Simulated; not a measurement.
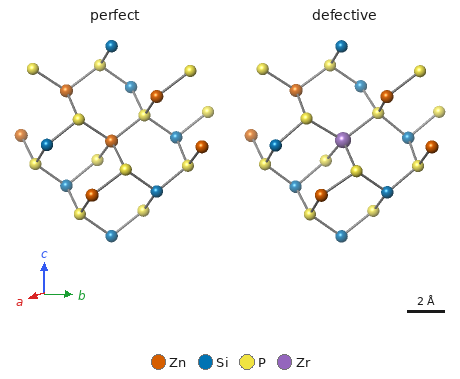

Left: perfect ZnSiP2. Right: the same region with one point defect, after relaxing the atoms in a supercell of 64 sites. Style: ball-and-stick. Shown: the atoms within 6.0 Å of one point, in a slice 4.2 Å thick across the line of sight, slightly off an axis.

Level of theory: DFT, PBEsol, PAW, plane waves. (plane-wave cutoff 420 eV; k-point mesh 1 × 1 × 1; mesh shifted by (0.25, 0.25, 0.25); collinear spin) Fermi-Dirac smearing of 0.01 eV. A uniform background neutralises the charged cell. The axes drawn are those of the host's conventional cell.

### Which defect is it?

A zinc atom is replaced by zirconium.

The charge state of the cell is +1.

### How does the lattice respond?

In the host the Zn atom has 4 P at 2.34 Å; the Zr atom ends with 4 P at 2.50 to 2.53 Å. Of the host's atoms, a phosphorus atom moves furthest from its site, by 0.25 Å. The Zr atom itself moves 0.10 Å from where it was put. The cell's net moment is 1.00 μB.

Limits of the set-up: the cell is charged, on a uniform background, and energies carry no finite-size correction.

The PBEsol relaxation behind this (64 atoms in its input) took 14 s of wall time on one NVIDIA GB300 GPU, with 8 threads of Arm Neoverse V2. Command: `dft run in.yaml --threads 8 --pin off --max-ram 118750MiB --runs-dir r --events-out ev --progress --plain --backend cuda --devices 0,`. The machine was shared with other jobs. The program was a development build.
